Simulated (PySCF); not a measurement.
## Geometry relaxation of C₂H₉BGeS

- system: C₂H₉BGeS
- method: PBE0-D3(BJ)/def2-SVP geometry optimisation, gas phase (PySCF 2.14.0)

It belongs to a series of runs on one base structure; here: C replaced by Ge.

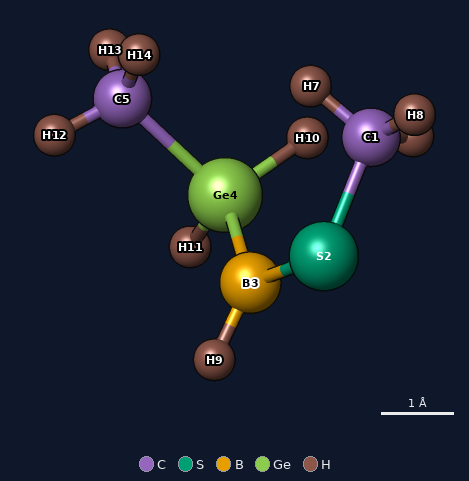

Figure 1. The structure as given in the input (ball-and-stick view, seen at a tilt; atoms are numbered from 1 in the order of the input). Sticks mark near contacts. Bond lengths as drawn: B–Ge 1.97 Å, B–H 1.19 Å, B–S 1.75 Å, C–Ge 1.99 Å, C–H 1.08 to 1.11 Å, C–S 1.81 Å and Ge–H 1.49 to 1.54 Å.

**The input**
```
{"job": {"xc": "PBE0", "basis": "def2-SVP", "d3": "d3bj", "grid": 1, "shake": 0.01, "kind": "geom"}, "charge": 0, "multiplicity": 1}
C      2.010420     0.775790    -0.863070
S      2.273270    -0.142230     0.674590
B      0.795730    -1.048790     0.931550
Ge    -0.792950    -0.970040    -0.231930
C     -1.997300     0.574480     0.139890
H      1.842540     0.111550    -1.691690
H      1.127060     1.433640    -0.747420
H      2.885760     1.415860    -1.047790
H      0.840360    -1.699320     1.926370
H     -0.570930    -0.934650    -1.708540
H     -1.710760    -2.193270    -0.087330
H     -2.356860     0.532280     1.178560
H     -2.878010     0.606290    -0.527560
H     -1.475460     1.523330     0.041630
```

The first line tells a small driver script what to run in PySCF; the rest is the geometry in Å.

Machine: 1 CPU thread, shared host.

Run as:
```bash
OMP_NUM_THREADS=1 python <driver script> task.json out
```

**Log**
```
step   0  E = -2580.69100355  max force = 0.039685
step   1  E = -2580.69681827  max force = 0.007336
step   2  E = -2580.69735789  max force = 0.002341
step   3  E = -2580.69745368  max force = 0.001032
step   4  E = -2580.69748797  max force = 0.001410
step   5  E = -2580.69750981  max force = 0.000487
step   6  E = -2580.69752180  max force = 0.000311
optimisation converged
```

**Trajectory as extended XYZ (Å, eV, eV/Å), 7 frames, from step=0 to step=6**
```
14
Properties=species:S:1:pos:R:3:forces:R:3 step=0 energy=-70224.17910
C     2.0104    0.7758   -0.8631   -0.2128   0.9848   0.6145
S     2.2733   -0.1422    0.6746    0.1434  -0.0420   0.0037
B     0.7957   -1.0488    0.9315    1.0150   0.2077   0.4623
Ge   -0.7930   -0.9700   -0.2319   -2.0407   0.2108  -0.0936
C    -1.9973    0.5745    0.1399   -0.0425  -0.2249   0.2181
H     1.8425    0.1115   -1.6917   -0.0160  -0.5179  -0.6334
H     1.1271    1.4336   -0.7474    0.2387  -0.1400  -0.0782
H     2.8858    1.4159   -1.0478    0.0011  -0.1379  -0.0032
H     0.8404   -1.6993    1.9264   -0.0291  -0.2581   0.3590
H    -0.5709   -0.9346   -1.7085    0.4579   0.1084  -0.9670
H    -1.7108   -2.1933   -0.0873   -0.0249  -0.2470   0.1966
H    -2.3569    0.5323    1.1786   -0.0372  -0.1057   0.0061
H    -2.8780    0.6063   -0.5276    0.2465  -0.2236   0.0446
H    -1.4755    1.5233    0.0416    0.3004   0.3852  -0.1295
14
Properties=species:S:1:pos:R:3:forces:R:3 step=1 energy=-70224.33732
C     2.0215    0.7429   -0.9042   -0.1180  -0.2329  -0.1197
S     2.2266   -0.2253    0.6215    0.1194   0.1013   0.0109
B     0.7398   -1.1117    0.8900   -0.3773  -0.1129  -0.3204
Ge   -0.9794   -0.9907   -0.2908    0.2824   0.0814  -0.0352
C    -1.8958    0.6653    0.2469   -0.2286   0.0276  -0.0639
H     1.8027    0.0797   -1.7576    0.0322   0.1064   0.1253
H     1.2151    1.4783   -0.7949   -0.0303   0.0237   0.0201
H     2.9639    1.2691   -1.0867    0.0970   0.0470  -0.0095
H     0.7663   -1.7775    1.8943    0.0349  -0.0311   0.0598
H    -0.6841   -0.9092   -1.8269   -0.0120  -0.0192   0.3043
H    -1.9445   -2.1856   -0.0864    0.0840   0.0736   0.0153
H    -2.1953    0.5978    1.3032   -0.0132  -0.0127  -0.0116
H    -2.7993    0.8249   -0.3639    0.0514  -0.0183   0.0628
H    -1.2487    1.5468    0.1372    0.0783  -0.0340  -0.0381
14
Properties=species:S:1:pos:R:3:forces:R:3 step=2 energy=-70224.35201
C     2.0191    0.7303   -0.9085   -0.0062  -0.0038  -0.0035
S     2.2294   -0.2277    0.6208    0.0527  -0.0018   0.0051
B     0.7385   -1.1162    0.8825   -0.1204  -0.0578  -0.0795
Ge   -0.9651   -0.9705   -0.2817    0.0647   0.0739   0.0620
C    -1.9119    0.6715    0.2476   -0.0667   0.0122  -0.0173
H     1.8020    0.0669   -1.7562    0.0060   0.0081   0.0110
H     1.2095    1.4640   -0.7984    0.0090   0.0079  -0.0028
H     2.9626    1.2605   -1.0936   -0.0080   0.0044  -0.0027
H     0.7694   -1.7938    1.8820    0.0250   0.0057   0.0091
H    -0.6572   -0.8858   -1.7966    0.0178   0.0041   0.0167
H    -1.9144   -2.1703   -0.0867   -0.0054  -0.0244   0.0176
H    -2.2201    0.6012    1.3010    0.0062   0.0016  -0.0057
H    -2.8100    0.8217   -0.3690    0.0061  -0.0146  -0.0009
H    -1.2633    1.5528    0.1383    0.0192  -0.0157  -0.0090
14
Properties=species:S:1:pos:R:3:forces:R:3 step=3 energy=-70224.35461
C     2.0362    0.7380   -0.9023    0.0148   0.0226   0.0165
S     2.2455   -0.2571    0.6036   -0.0335  -0.0049  -0.0042
B     0.7385   -1.1234    0.8662    0.0350  -0.0142   0.0513
Ge   -0.9739   -0.9692   -0.2684   -0.0315   0.0502   0.0359
C    -1.9298    0.6740    0.2390   -0.0003  -0.0027  -0.0039
H     1.7948    0.0988   -1.7602   -0.0074  -0.0187  -0.0250
H     1.2451    1.4875   -0.7661    0.0059  -0.0034   0.0026
H     2.9883    1.2528   -1.0888   -0.0134  -0.0058  -0.0019
H     0.7775   -1.8031    1.8648    0.0155  -0.0151  -0.0120
H    -0.6739   -0.9024   -1.7821    0.0193   0.0079  -0.0531
H    -1.9162   -2.1719   -0.0507   -0.0001  -0.0145   0.0074
H    -2.2315    0.6211    1.2949    0.0051   0.0072   0.0005
H    -2.8306    0.8068   -0.3764   -0.0026  -0.0082  -0.0120
H    -1.2815    1.5527    0.1082   -0.0068  -0.0005  -0.0020
14
Properties=species:S:1:pos:R:3:forces:R:3 step=4 energy=-70224.35555
C     2.0200    0.7343   -0.8992    0.0129   0.0141   0.0144
S     2.2485   -0.2674    0.5997   -0.0077  -0.0049   0.0040
B     0.7441   -1.1343    0.8758    0.0519   0.0188   0.0401
Ge   -0.9631   -0.9605   -0.2610   -0.0725  -0.0125   0.0171
C    -1.9273    0.6815    0.2320    0.0228  -0.0088  -0.0040
H     1.7649    0.0990   -1.7567   -0.0051  -0.0095  -0.0120
H     1.2331    1.4852   -0.7484   -0.0002  -0.0026   0.0003
H     2.9697    1.2484   -1.0980   -0.0005  -0.0052   0.0025
H     0.7911   -1.8238    1.8677    0.0084  -0.0055  -0.0218
H    -0.6489   -0.8927   -1.7736    0.0074   0.0002  -0.0265
H    -1.9051   -2.1662   -0.0498   -0.0032   0.0038  -0.0075
H    -2.2380    0.6342    1.2854    0.0022   0.0064   0.0017
H    -2.8220    0.8071   -0.3936   -0.0016  -0.0032  -0.0078
H    -1.2786    1.5598    0.1012   -0.0147   0.0089  -0.0005
14
Properties=species:S:1:pos:R:3:forces:R:3 step=5 energy=-70224.35614
C     2.0277    0.7345   -0.8971    0.0012   0.0066   0.0034
S     2.2539   -0.2722    0.5987   -0.0072  -0.0045  -0.0038
B     0.7471   -1.1337    0.8758    0.0251   0.0092   0.0117
Ge   -0.9675   -0.9582   -0.2559   -0.0203  -0.0091  -0.0014
C    -1.9359    0.6831    0.2294    0.0179  -0.0071  -0.0022
H     1.7658    0.1028   -1.7558   -0.0013   0.0003   0.0041
H     1.2461    1.4899   -0.7418   -0.0018   0.0003  -0.0019
H     2.9801    1.2427   -1.0972    0.0023  -0.0019   0.0003
H     0.8006   -1.8319    1.8606   -0.0035  -0.0041  -0.0047
H    -0.6534   -0.8923   -1.7707    0.0012  -0.0038   0.0033
H    -1.9064   -2.1659   -0.0426   -0.0030   0.0059  -0.0055
H    -2.2463    0.6418    1.2832   -0.0013   0.0039   0.0008
H    -2.8310    0.8000   -0.3977   -0.0020  -0.0016  -0.0008
H    -1.2922    1.5640    0.0926   -0.0073   0.0061  -0.0033
14
Properties=species:S:1:pos:R:3:forces:R:3 step=6 energy=-70224.35647
C     2.0240    0.7395   -0.8901   -0.0014  -0.0052  -0.0065
S     2.2579   -0.2820    0.5942   -0.0023   0.0104   0.0073
B     0.7505   -1.1399    0.8768   -0.0070   0.0045  -0.0094
Ge   -0.9689   -0.9616   -0.2514    0.0160  -0.0040   0.0003
C    -1.9326    0.6857    0.2204    0.0058  -0.0005  -0.0007
H     1.7486    0.1169   -1.7514    0.0004   0.0039   0.0044
H     1.2492    1.4989   -0.7205    0.0009  -0.0004   0.0009
H     2.9781    1.2423   -1.0954    0.0010  -0.0006  -0.0007
H     0.8080   -1.8430    1.8576   -0.0024  -0.0087  -0.0027
H    -0.6546   -0.9055   -1.7672    0.0008  -0.0054   0.0106
H    -1.9116   -2.1650   -0.0323   -0.0054   0.0036  -0.0014
H    -2.2424    0.6562    1.2748   -0.0014   0.0012  -0.0009
H    -2.8281    0.7963   -0.4074   -0.0032   0.0005   0.0034
H    -1.2897    1.5657    0.0736   -0.0018   0.0008  -0.0046
```

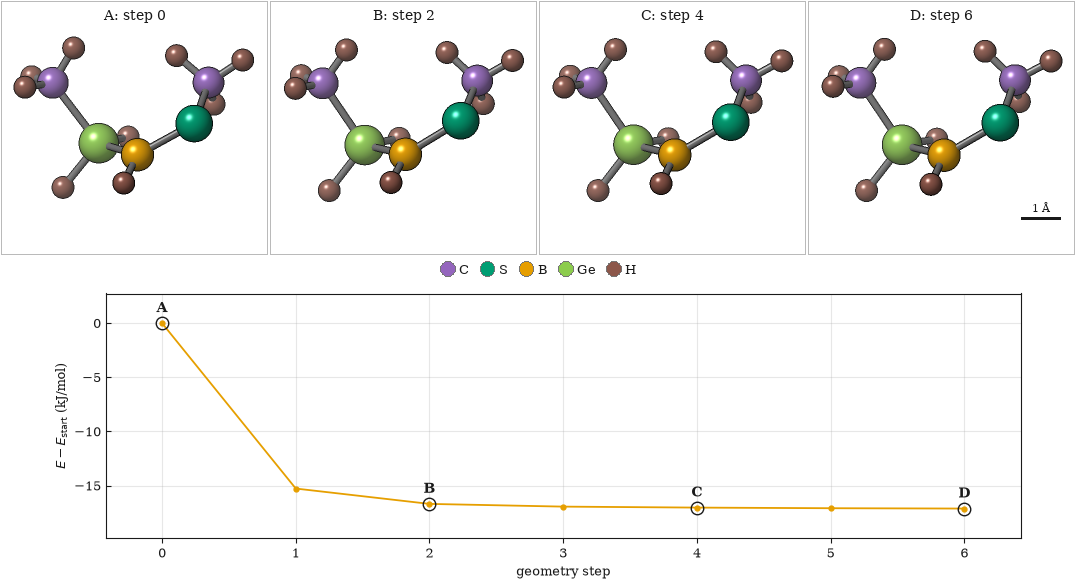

Figure 2. Frames of the relaxation (ball-and-stick view, seen at a tilt) above the curves, on which the letters mark them (steps are counted from 0).

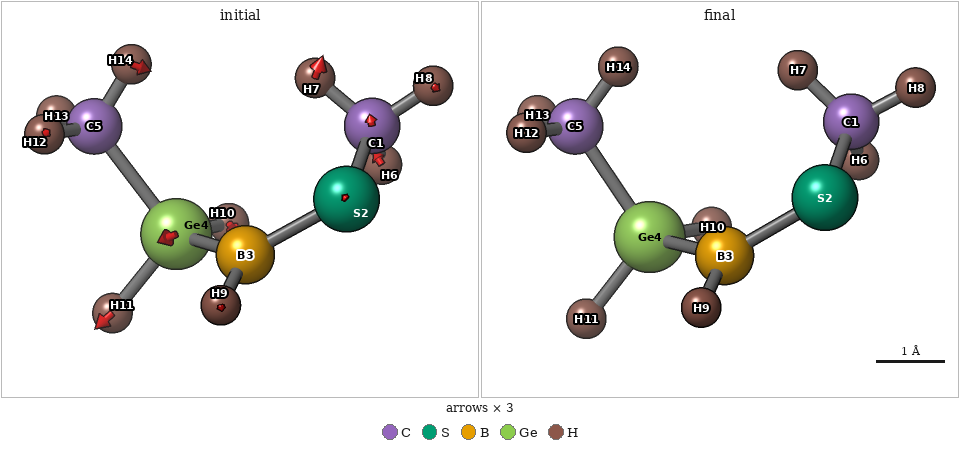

Figure 3. Before (left) and after (right) the relaxation, at one scale (ball-and-stick view, seen at a tilt). The red arrows give the displacements, magnified 3 times. H7 moves most after the best rigid fit: 0.13 Å. Largest moves by element: H 0.13 Å, Ge 0.13 Å, C 0.07 Å, S 0.03 Å, B 0.02 Å. Distances before and after: B3–Ge4 1.971 → 2.064 Å, Ge4–H10 1.494 → 1.549 Å, Ge4–C5 1.994 → 1.966 Å, C1–H6 1.075 → 1.098 Å. Among the angles that change: B3–Ge4–H10 117.7° → 111.7°, H10–Ge4–H11 101.6° → 106.9°, C5–Ge4–H11 103.8° → 108.6°. After 6 geometry steps the energy has fallen by 17.1 kJ/mol. Largest force component: 2 eV/Å at the start, 0.016 eV/Å at the end. (Atoms are counted from 1 in the order of the input.)

**Summary**

- outcome: converged
- total energy: −2580.697522 hartree
- dipole moment: 1.77 D
- point group: C1
- wall time: 66 s
- peak memory: 0.52 GiB

Hardware used: one thread of Arm Neoverse V1. The machine was shared with other jobs.
